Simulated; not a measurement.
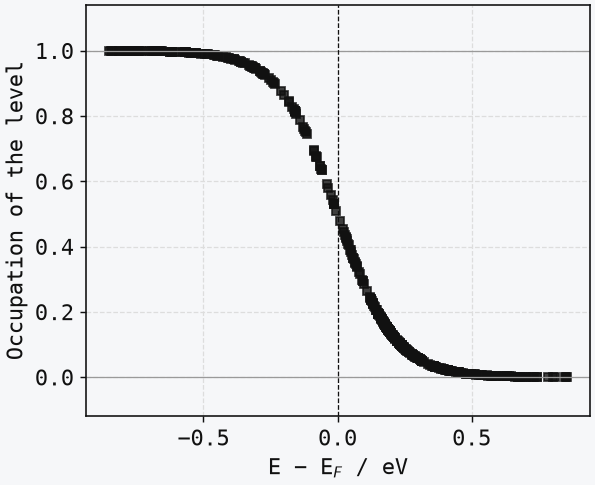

Occupations of the one-electron levels of the k mesh against their energy, from a run on DyNi2B2, space group P1 (No. 1), 5 atoms in the cell, with the program.

**Name the smearing function and its width.**

Fermi-Dirac smearing with a width of 0.11 eV. The occupations stay between 0 and 1 and have long exponential tails; the slope at the Fermi level is 1/(4 × width).

Cost: the run behind this (5 atoms in its input) took 2.2 min on one thread of Intel Xeon Platinum 8488C (Sapphire Rapids). The host was shared, so the time is rough. The program was a development build.
